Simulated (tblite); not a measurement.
Geometry relaxation, with input and output: C5H11NOSi2 (part 1 of 2)

System: C5H11NOSi2.
Method: GFN2-xTB geometry optimisation, gas phase (tblite 0.8.0).

It belongs to a series of runs on one base structure; here: constitutional isomer.

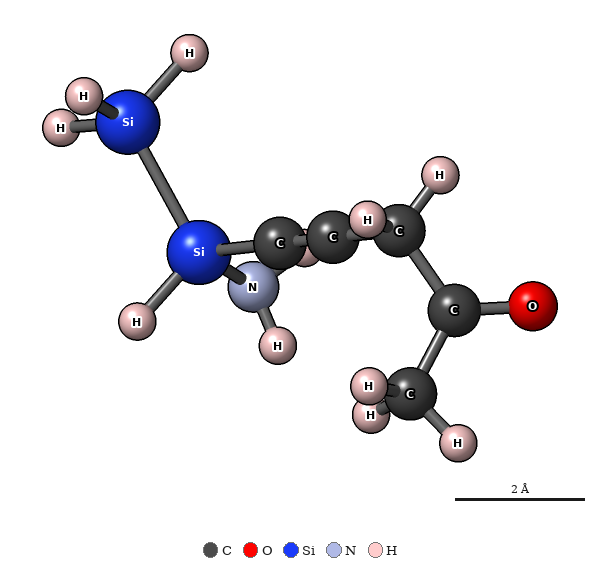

Figure 1. The structure as given in the input (ball-and-stick view, seen at a tilt).

**Summary**

| quantity | value |
| --- | --- |
| outcome | converged |
| total energy | −726.2703 eV |
| hardware | 1 CPU thread, shared host |
| wall time | 1.9 s |
| peak memory | 0.18 GiB |

**Input**
```
{"job": {"kind": "relax", "xc": "GFN2-xTB", "basis": "xTB"}, "charge": 0, "multiplicity": 1}
C      1.845400    -2.035300    -2.067800
C      2.548600    -0.809700    -1.551300
O      3.338000    -0.180700    -2.254100
C      2.307500    -0.420100    -0.106600
C      0.894100    -0.122100     0.170200
C     -0.264500     0.133200     0.374600
Si    -2.059900     0.555400     0.679000
N     -2.523000     1.623600    -0.563000
Si    -2.321900     1.400500     2.831200
H      0.764600    -1.826500    -2.161000
H      2.234000    -2.297800    -3.051800
H      1.995000    -2.878600    -1.388800
H      2.648500    -1.248000     0.548100
H      2.932400     0.444600     0.132300
H     -2.887100    -0.655200     0.496100
H     -2.441800     1.137300    -1.446500
H     -1.870800     2.398700    -0.608900
H     -1.861400     0.414400     3.846500
H     -1.533100     2.656700     3.000500
H     -3.749800     1.720400     3.118200
```

The first line tells a small driver script what to run in tblite; the rest is the geometry in Å.

Launch command:
```bash
OMP_NUM_THREADS=1 python <driver script> task.json out
```

**Output**
```
step      E/eV     max force
  0    -726.00509    1.905
  1    -726.05732    2.354
  2    -726.10984    0.816
  3    -726.12337    1.008
  4    -726.14917    0.479
  5    -726.16847    0.380
  6    -726.18395    0.373
  7    -726.19813    0.294
  8    -726.20686    0.244
  9    -726.21261    0.220
 10    -726.21797    0.164
 11    -726.22241    0.134
 12    -726.22564    0.142
 13    -726.22837    0.148
 14    -726.23124    0.144
 15    -726.23415    0.134
 16    -726.23665    0.122
 17    -726.23871    0.132
 18    -726.24091    0.129
 19    -726.24359    0.128
 20    -726.24622    0.113
 21    -726.24815    0.085
 22    -726.24937    0.069
 23    -726.25029    0.069
 24    -726.25123    0.068
 25    -726.25220    0.073
 26    -726.25318    0.081
 27    -726.25430    0.090
 28    -726.25558    0.091
 29    -726.25683    0.090
 30    -726.25785    0.083
 31    -726.25873    0.086
 32    -726.25955    0.076
 33    -726.26031    0.051
 34    -726.26087    0.053
 35    -726.26128    0.042
 36    -726.26163    0.045
 37    -726.26196    0.045
 38    -726.26235    0.052
 39    -726.26280    0.059
 40    -726.26325    0.054
 41    -726.26363    0.055
 42    -726.26396    0.058
 43    -726.26431    0.058
 44    -726.26474    0.055
 45    -726.26516    0.051
 46    -726.26542    0.041
 47    -726.26557    0.027
 48    -726.26570    0.035
 49    -726.26590    0.038
 50    -726.26613    0.040
 51    -726.26635    0.035
 52    -726.26650    0.028
 53    -726.26667    0.031
 54    -726.26690    0.040
 55    -726.26719    0.043
 56    -726.26751    0.053
 57    -726.26783    0.051
 58    -726.26810    0.046
 59    -726.26833    0.028
 60    -726.26849    0.025
 61    -726.26860    0.041
 62    -726.26872    0.026
 63    -726.26888    0.029
 64    -726.26906    0.025
 65    -726.26915    0.022
 66    -726.26920    0.018
 67    -726.26926    0.015
 68    -726.26932    0.014
 69    -726.26936    0.013
 70    -726.26939    0.011
 71    -726.26943    0.015
 72    -726.26947    0.017
 73    -726.26951    0.014
 74    -726.26955    0.013
 75    -726.26958    0.012
 76    -726.26961    0.011
 77    -726.26964    0.012
 78    -726.26967    0.012
 79    -726.26969    0.011
 80    -726.26972    0.010
 81    -726.26975    0.013
 82    -726.26979    0.017
 83    -726.26984    0.015
 84    -726.26989    0.019
 85    -726.26993    0.019
 86    -726.26998    0.020
 87    -726.27005    0.028
 88    -726.27010    0.025
 89    -726.27015    0.017
 90    -726.27018    0.014
 91    -726.27021    0.013
 92    -726.27025    0.017
 93    -726.27028    0.014
 94    -726.27030    0.008
```

**Trajectory as extended XYZ (Å, eV, eV/Å), 24 of the 95 frames kept, from step=0 to step=94**
```
20
Properties=species:S:1:pos:R:3:forces:R:3 step=0 energy=-726.00509
C     1.8454   -2.0353   -2.0678   -0.3770   0.0400   0.0230
C     2.5486   -0.8097   -1.5513    1.3380   0.7220  -1.1470
O     3.3380   -0.1807   -2.2541   -1.2110  -0.8110   1.0700
C     2.3075   -0.4201   -0.1066   -0.3370  -0.1660   0.3920
C     0.8941   -0.1221    0.1702    0.8020  -0.2320  -0.2120
C    -0.2645    0.1332    0.3746   -0.2240  -0.2010   0.1310
Si   -2.0599    0.5554    0.6790    0.2890  -0.9150   1.5370
N    -2.5230    1.6236   -0.5630    0.2450   0.5200  -0.8170
Si   -2.3219    1.4005    2.8312   -0.0260   0.2270  -0.0460
H     0.7646   -1.8265   -2.1610    0.4590  -0.1380   0.1710
H     2.2340   -2.2978   -3.0518   -0.0270   0.0770   0.0770
H     1.9950   -2.8786   -1.3888   -0.1510   0.1830  -0.0570
H     2.6485   -1.2480    0.5481   -0.2730   0.2110  -0.2770
H     2.9324    0.4446    0.1323   -0.1100   0.1130  -0.0550
H    -2.8871   -0.6552    0.4961    0.1570   0.0150  -0.1420
H    -2.4418    1.1373   -1.4465   -0.2880   0.2700  -0.2890
H    -1.8708    2.3987   -0.6089   -0.3370   0.2340  -0.1510
H    -1.8614    0.4144    3.8465   -0.1280   0.3060  -0.2650
H    -1.5331    2.6567    3.0005   -0.2470  -0.3670   0.0700
H    -3.7498    1.7204    3.1182    0.4500  -0.0860  -0.0160
20
Properties=species:S:1:pos:R:3:forces:R:3 step=4 energy=-726.14917
C     1.8438   -2.0326   -2.0676   -0.0260   0.0320   0.0660
C     2.5608   -0.8141   -1.5561    0.2810   0.2770  -0.2020
O     3.3264   -0.1806   -2.2436   -0.2180  -0.1380   0.1980
C     2.3035   -0.4219   -0.1032    0.0230  -0.0650  -0.0720
C     0.9063   -0.1307    0.1638   -0.0730  -0.0590  -0.0270
C    -0.2561    0.1108    0.3825    0.0120  -0.2360   0.1470
Si   -2.0468    0.5318    0.7256    0.1520  -0.0760  -0.1100
N    -2.5030    1.6155   -0.5649    0.4410   0.0060  -0.1880
Si   -2.3230    1.4127    2.8319    0.0330  -0.0470  -0.0970
H     0.7776   -1.8305   -2.1496   -0.0090   0.0320   0.0890
H     2.2302   -2.2940   -3.0474    0.0130   0.0020  -0.0760
H     1.9847   -2.8682   -1.3896   -0.0490  -0.0460   0.0860
H     2.6333   -1.2449    0.5378   -0.0690  -0.0680   0.0120
H     2.9214    0.4493    0.1294   -0.0510   0.0810  -0.0200
H    -2.8780   -0.6598    0.4861    0.1100  -0.0510  -0.0670
H    -2.4596    1.1548   -1.4717   -0.1760   0.2670   0.1580
H    -1.8859    2.4243   -0.6223   -0.3820  -0.1010  -0.0420
H    -1.8696    0.4348    3.8304   -0.0180   0.0780  -0.0120
H    -1.5465    2.6377    3.0069    0.0260   0.0810   0.1020
H    -3.7244    1.7162    3.1186   -0.0200   0.0290   0.0530
20
Properties=species:S:1:pos:R:3:forces:R:3 step=8 energy=-726.20686
C     1.8478   -2.0291   -2.0605   -0.0150   0.0020   0.0100
C     2.5720   -0.8076   -1.5591   -0.0390  -0.0440   0.0030
O     3.3251   -0.1665   -2.2431    0.0450   0.0330  -0.0910
C     2.3070   -0.4269   -0.1102    0.0460  -0.0140   0.0160
C     0.9101   -0.1542    0.1508   -0.0330  -0.0740   0.0140
C    -0.2474    0.0407    0.4220    0.0990  -0.1670   0.0620
Si   -2.0154    0.5081    0.7216   -0.0570  -0.0020  -0.0760
N    -2.4339    1.5871   -0.5637   -0.1910   0.1370  -0.0670
Si   -2.3176    1.4180    2.8096    0.0080   0.0630   0.0140
H     0.7806   -1.8218   -2.1232    0.0050   0.0790   0.0070
H     2.2241   -2.2901   -3.0486   -0.0520  -0.0270   0.0680
H     1.9697   -2.8656   -1.3752    0.0640   0.0300  -0.0170
H     2.6125   -1.2572    0.5332    0.1040   0.0090   0.0040
H     2.9002    0.4622    0.1244    0.0180  -0.0480   0.0420
H    -2.8474   -0.6753    0.4636    0.0370  -0.0690  -0.0540
H    -2.5080    1.2033   -1.4900   -0.0760  -0.0970  -0.0900
H    -1.9457    2.4623   -0.6396    0.0170   0.1540   0.1120
H    -1.8759    0.4594    3.8227    0.0380  -0.0490   0.0560
H    -1.5496    2.6436    3.0330    0.0160   0.0580   0.0110
H    -3.7135    1.7203    3.1292   -0.0340   0.0260  -0.0270
20
Properties=species:S:1:pos:R:3:forces:R:3 step=12 energy=-726.22564
C     1.8458   -2.0250   -2.0548    0.0050   0.0130  -0.0020
C     2.5777   -0.8056   -1.5636    0.0460   0.0170   0.0000
O     3.3250   -0.1624   -2.2543   -0.0430  -0.0300   0.0160
C     2.3159   -0.4337   -0.1111   -0.0030  -0.0150   0.0160
C     0.9132   -0.1799    0.1497    0.0050  -0.0580   0.0560
C    -0.2421   -0.0115    0.4484   -0.0770   0.0150  -0.0440
Si   -2.0129    0.5064    0.7012    0.0000   0.0350   0.0500
N    -2.4427    1.6007   -0.5756   -0.0490  -0.0290   0.0680
Si   -2.3129    1.4261    2.8052    0.0160  -0.0290  -0.0090
H     0.7813   -1.8033   -2.1121    0.0010   0.0170   0.0280
H     2.2125   -2.2956   -3.0409   -0.0280  -0.0200  -0.0370
H     1.9771   -2.8602   -1.3709    0.0000   0.0260   0.0240
H     2.6297   -1.2609    0.5324    0.1090  -0.0100  -0.0250
H     2.8988    0.4588    0.1317    0.0220  -0.0100   0.0250
H    -2.8291   -0.6935    0.4438    0.0340   0.0290  -0.0510
H    -2.5370    1.2112   -1.5025    0.0230   0.1250   0.0630
H    -1.9710    2.4923   -0.6257   -0.0880  -0.1030  -0.0240
H    -1.8718    0.4619    3.8269   -0.0110   0.0570  -0.0710
H    -1.5475    2.6576    3.0433   -0.0310  -0.0340  -0.0270
H    -3.7152    1.7273    3.1258    0.0670   0.0020  -0.0550
20
Properties=species:S:1:pos:R:3:forces:R:3 step=16 energy=-726.23665
C     1.8454   -2.0210   -2.0522   -0.0120  -0.0180   0.0050
C     2.5834   -0.8053   -1.5636   -0.0750  -0.0040   0.0060
O     3.3215   -0.1612   -2.2609    0.0520   0.0590   0.0270
C     2.3222   -0.4417   -0.1062    0.0060  -0.0170   0.0170
C     0.9132   -0.2104    0.1654    0.0690  -0.0220   0.0330
C    -0.2469   -0.0399    0.4499    0.0530   0.0690  -0.0740
Si   -2.0121    0.5082    0.7002    0.0540  -0.1010  -0.0410
N    -2.4676    1.6037   -0.5644   -0.0090   0.0000   0.0310
Si   -2.3061    1.4280    2.7971    0.0050   0.0130  -0.0690
H     0.7827   -1.7874   -2.0978   -0.0060  -0.0200   0.0270
H     2.1966   -2.3028   -3.0422   -0.0160   0.0270   0.0120
H     1.9817   -2.8501   -1.3630   -0.0340  -0.0190   0.0160
H     2.6695   -1.2656    0.5251    0.0210  -0.0250  -0.0150
H     2.9012    0.4531    0.1427   -0.0540   0.0100  -0.0110
H    -2.8101   -0.6971    0.4186   -0.0210   0.0190  -0.0130
H    -2.5513    1.2393   -1.5001   -0.0330  -0.0450   0.0020
H    -2.0038    2.4957   -0.6180   -0.0160   0.0740   0.0720
H    -1.8691    0.4726    3.8159    0.0340  -0.0510   0.0330
H    -1.5525    2.6597    3.0417    0.0350   0.0400  -0.0300
H    -3.7029    1.7328    3.1087   -0.0550   0.0120  -0.0270
20
Properties=species:S:1:pos:R:3:forces:R:3 step=20 energy=-726.24622
C     1.8410   -2.0191   -2.0471   -0.0190   0.0430   0.0240
C     2.5796   -0.8012   -1.5639    0.1100   0.0020   0.0270
O     3.3225   -0.1514   -2.2530   -0.0860  -0.0440   0.0380
C     2.3332   -0.4552   -0.0985    0.0660  -0.0130  -0.0070
C     0.9293   -0.2433    0.1896   -0.0220   0.0170  -0.0380
C    -0.2360   -0.0441    0.4278    0.0500   0.0130  -0.0180
Si   -1.9987    0.4920    0.6878   -0.0340   0.0840   0.0090
N    -2.4902    1.6072   -0.5472    0.0700   0.0120  -0.0360
Si   -2.2983    1.4298    2.7779    0.0000  -0.0150   0.0840
H     0.7797   -1.7797   -2.0780   -0.0430  -0.0260  -0.0010
H     2.1779   -2.3025   -3.0412   -0.0010   0.0140   0.0250
H     1.9768   -2.8456   -1.3525   -0.0060   0.0100  -0.0380
H     2.7140   -1.2779    0.5142   -0.0080  -0.0190   0.0110
H     2.8909    0.4516    0.1501    0.0250   0.0220  -0.0070
H    -2.8021   -0.6992    0.3908   -0.0480  -0.0730  -0.0100
H    -2.5720    1.2557   -1.4896   -0.0290  -0.0030   0.0410
H    -2.0427    2.5105   -0.5885   -0.0520  -0.0090   0.0690
H    -1.8593    0.4734    3.8082   -0.0240   0.0590  -0.0710
H    -1.5484    2.6695    3.0282   -0.0090  -0.0500  -0.0590
H    -3.7023    1.7400    3.0820    0.0600  -0.0230  -0.0450
20
Properties=species:S:1:pos:R:3:forces:R:3 step=25 energy=-726.25220
C     1.8331   -2.0123   -2.0391    0.0030  -0.0190   0.0020
C     2.5874   -0.8035   -1.5551   -0.0720   0.0040  -0.0110
O     3.3157   -0.1469   -2.2511    0.0120  -0.0180  -0.0110
C     2.3496   -0.4639   -0.0892   -0.0190   0.0090  -0.0100
C     0.9396   -0.2603    0.1904    0.0110   0.0360  -0.0030
C    -0.2259   -0.0457    0.4154    0.0190  -0.0050   0.0030
Si   -1.9939    0.4844    0.6824    0.0330  -0.0520  -0.0130
N    -2.4871    1.6064   -0.5381   -0.0500  -0.0100   0.0330
Si   -2.2916    1.4282    2.7674    0.0050  -0.0060  -0.0300
H     0.7695   -1.7778   -2.0634    0.0210   0.0200   0.0050
H     2.1651   -2.2954   -3.0345   -0.0090   0.0250  -0.0060
H     1.9715   -2.8435   -1.3523    0.0000  -0.0200   0.0050
H     2.7382   -1.2898    0.5152   -0.0270   0.0480   0.0390
H     2.8937    0.4537    0.1541    0.0390  -0.0470   0.0270
H    -2.7993   -0.7098    0.3733    0.0150   0.0060   0.0190
H    -2.5948    1.2703   -1.4808    0.0060   0.0180  -0.0410
H    -2.0821    2.5273   -0.5563   -0.0030   0.0360   0.0120
H    -1.8557    0.4815    3.7963    0.0120  -0.0250   0.0350
H    -1.5445    2.6676    3.0058    0.0230   0.0040  -0.0420
H    -3.6936    1.7401    3.0564   -0.0190  -0.0040  -0.0120
20
Properties=species:S:1:pos:R:3:forces:R:3 step=29 energy=-726.25683
C     1.8240   -2.0111   -2.0314    0.0060  -0.0030  -0.0110
C     2.5820   -0.8051   -1.5492    0.0700  -0.0220   0.0000
O     3.3076   -0.1538   -2.2540   -0.0180   0.0050   0.0330
C     2.3604   -0.4664   -0.0803    0.0250   0.0060  -0.0240
C     0.9500   -0.2561    0.1868    0.0410   0.0460   0.0650
C    -0.2165   -0.0399    0.4034    0.0170  -0.0320  -0.0080
Si   -1.9870    0.4698    0.6738    0.0020   0.0580  -0.0240
N    -2.4998    1.6068   -0.5250   -0.0340  -0.0080  -0.0050
Si   -2.2839    1.4196    2.7518    0.0000  -0.0120   0.0520
H     0.7621   -1.7717   -2.0521   -0.0030  -0.0090   0.0240
H     2.1528   -2.2802   -3.0311   -0.0120  -0.0110  -0.0300
H     1.9687   -2.8496   -1.3544   -0.0210   0.0060   0.0030
H     2.7491   -1.2859    0.5333   -0.0810  -0.0100  -0.0210
H     2.9185    0.4414    0.1661   -0.0090   0.0210  -0.0120
H    -2.7947   -0.7184    0.3684    0.0020  -0.0560  -0.0120
H    -2.6069    1.2906   -1.4758    0.0200   0.0420   0.0030
H    -2.1190    2.5396   -0.5203   -0.0200  -0.0280  -0.0010
H    -1.8499    0.4816    3.7954   -0.0130   0.0360  -0.0170
H    -1.5326    2.6631    2.9645    0.0000  -0.0230  -0.0180
H    -3.6900    1.7363    3.0269    0.0280  -0.0070   0.0010
20
Properties=species:S:1:pos:R:3:forces:R:3 step=33 energy=-726.26031
C     1.8197   -2.0110   -2.0278    0.0100   0.0090   0.0050
C     2.5872   -0.8108   -1.5444   -0.0320   0.0200   0.0070
O     3.3033   -0.1546   -2.2534    0.0460   0.0110  -0.0080
C     2.3716   -0.4665   -0.0764   -0.0150   0.0030   0.0340
C     0.9645   -0.2448    0.1959   -0.0310   0.0240  -0.0070
C    -0.2081   -0.0477    0.3971   -0.0200   0.0250  -0.0060
Si   -1.9805    0.4631    0.6643   -0.0250  -0.0320  -0.0010
N    -2.5140    1.6071   -0.5177   -0.0200  -0.0160   0.0080
Si   -2.2774    1.4127    2.7435    0.0030   0.0020  -0.0450
H     0.7581   -1.7671   -2.0367    0.0140   0.0040   0.0120
H     2.1394   -2.2723   -3.0336   -0.0220  -0.0240   0.0150
H     1.9620   -2.8531   -1.3547    0.0030  -0.0060  -0.0170
H     2.7405   -1.2882    0.5430   -0.0010  -0.0510  -0.0050
H     2.9352    0.4372    0.1714    0.0200   0.0100  -0.0290
H    -2.7842   -0.7339    0.3610    0.0450   0.0140  -0.0090
H    -2.6148    1.3161   -1.4758    0.0080  -0.0260  -0.0390
H    -2.1540    2.5465   -0.4948    0.0050   0.0330   0.0270
H    -1.8475    0.4884    3.7948    0.0100  -0.0080   0.0300
H    -1.5236    2.6566    2.9336    0.0090   0.0020   0.0070
H    -3.6824    1.7330    3.0075   -0.0070   0.0050   0.0190
20
Properties=species:S:1:pos:R:3:forces:R:3 step=37 energy=-726.26196
C     1.8189   -2.0095   -2.0255   -0.0120   0.0000   0.0050
C     2.5870   -0.8095   -1.5415    0.0150  -0.0090  -0.0010
O     3.3072   -0.1561   -2.2499   -0.0010  -0.0100   0.0320
C     2.3734   -0.4652   -0.0709   -0.0110  -0.0040  -0.0300
C     0.9671   -0.2313    0.1994    0.0050  -0.0070  -0.0240
C    -0.2083   -0.0399    0.3900    0.0020   0.0270   0.0000
Si   -1.9829    0.4590    0.6595    0.0020   0.0170  -0.0020
N    -2.5262    1.6069   -0.5156    0.0150  -0.0010  -0.0180
Si   -2.2746    1.4082    2.7373   -0.0040   0.0010   0.0260
H     0.7580   -1.7653   -2.0287   -0.0130   0.0130   0.0120
H     2.1303   -2.2729   -3.0331    0.0000   0.0050   0.0030
H     1.9605   -2.8563   -1.3586    0.0190   0.0060   0.0120
H     2.7332   -1.2957    0.5455   -0.0100   0.0250  -0.0250
H     2.9475    0.4350    0.1687   -0.0030  -0.0320   0.0130
H    -2.7747   -0.7411    0.3571    0.0030  -0.0360  -0.0260
H    -2.6118    1.3218   -1.4786    0.0130   0.0100   0.0180
H    -2.1671    2.5479   -0.4779   -0.0290  -0.0220  -0.0050
H    -1.8453    0.4908    3.7985   -0.0010   0.0180  -0.0150
H    -1.5175    2.6523    2.9185    0.0010  -0.0060   0.0090
H    -3.6796    1.7316    3.0026    0.0100   0.0040   0.0160
20
Properties=species:S:1:pos:R:3:forces:R:3 step=41 energy=-726.26363
C     1.8148   -2.0072   -2.0205   -0.0030  -0.0060  -0.0110
C     2.5883   -0.8105   -1.5383    0.0180  -0.0210  -0.0140
O     3.3152   -0.1586   -2.2401    0.0230  -0.0100  -0.0490
C     2.3728   -0.4664   -0.0712    0.0140  -0.0050   0.0070
C     0.9690   -0.2227    0.1956    0.0010  -0.0050  -0.0040
C    -0.2061   -0.0289    0.3841    0.0020   0.0230   0.0010
Si   -1.9842    0.4536    0.6530   -0.0170  -0.0180   0.0070
N    -2.5347    1.6038   -0.5148   -0.0100  -0.0040   0.0040
Si   -2.2712    1.4052    2.7317   -0.0040   0.0080  -0.0100
H     0.7551   -1.7571   -2.0115   -0.0080  -0.0140   0.0090
H     2.1162   -2.2721   -3.0303   -0.0010   0.0220  -0.0160
H     1.9640   -2.8565   -1.3580   -0.0010   0.0180   0.0180
H     2.7255   -1.3010    0.5408   -0.0100  -0.0180   0.0240
H     2.9599    0.4236    0.1703   -0.0140   0.0190   0.0290
H    -2.7562   -0.7600    0.3397    0.0110   0.0140  -0.0070
H    -2.6101    1.3344   -1.4822    0.0130  -0.0100  -0.0100
H    -2.1987    2.5514   -0.4577   -0.0170   0.0110  -0.0070
H    -1.8418    0.4994    3.7990    0.0150  -0.0250   0.0110
H    -1.5100    2.6473    2.9058    0.0050   0.0100   0.0040
H    -3.6729    1.7330    3.0015   -0.0180   0.0120   0.0140
20
Properties=species:S:1:pos:R:3:forces:R:3 step=45 energy=-726.26516
C     1.8110   -2.0057   -2.0188    0.0170   0.0230   0.0120
C     2.5950   -0.8142   -1.5397   -0.0100   0.0400   0.0080
O     3.3270   -0.1684   -2.2426   -0.0060  -0.0420   0.0060
C     2.3749   -0.4684   -0.0715   -0.0010   0.0020   0.0050
C     0.9701   -0.2148    0.1892    0.0060  -0.0010  -0.0080
C    -0.2029   -0.0080    0.3781    0.0170  -0.0090   0.0020
Si   -1.9887    0.4485    0.6497    0.0380   0.0340   0.0000
N    -2.5447    1.6002   -0.5147   -0.0220  -0.0150  -0.0060
Si   -2.2707    1.4037    2.7294   -0.0050  -0.0100   0.0270
H     0.7510   -1.7553   -1.9959    0.0200  -0.0110  -0.0030
H     2.1045   -2.2654   -3.0325   -0.0190  -0.0080   0.0060
H     1.9676   -2.8519   -1.3536   -0.0040  -0.0070  -0.0270
H     2.7137   -1.3082    0.5428   -0.0060   0.0030   0.0010
H     2.9660    0.4168    0.1800   -0.0140  -0.0030   0.0020
H    -2.7400   -0.7734    0.3236   -0.0050   0.0060   0.0010
H    -2.6008    1.3397   -1.4861    0.0100  -0.0120   0.0020
H    -2.2285    2.5535   -0.4439   -0.0140   0.0140  -0.0020
H    -1.8352    0.5001    3.8003   -0.0050   0.0040  -0.0300
H    -1.5028    2.6445    2.8965   -0.0130  -0.0100  -0.0010
H    -3.6716    1.7376    3.0066    0.0160   0.0030   0.0050
```

Hardware: one thread of Intel Xeon at 2.7 GHz. The machine was shared with other jobs.
